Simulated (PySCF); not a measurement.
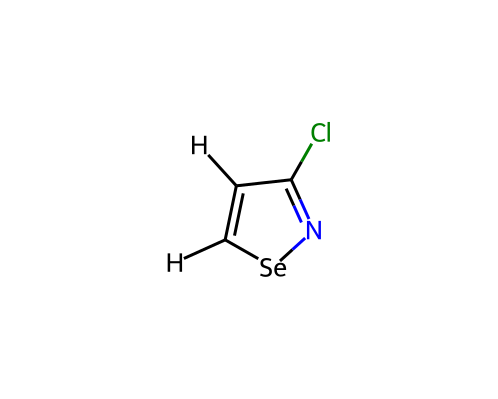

Source: calculation with PySCF.

2D structure.

Write the SMILES.

Answer. Clc1cc[se]n1

What is the molecular formula?

Answer. C3H2ClNSe.

An optimisation with PBE0-D3(BJ)/def2-SVP gave a structure of which point group?

Answer. Cs.

The PBE0-D3(BJ)/def2-SVP geometry optimisation behind this (8 atoms in its input) needed 38 s of wall time on one thread of Arm Neoverse V1, with a peak memory of 0.49 GiB. The host was shared with other jobs, which can slow a run.
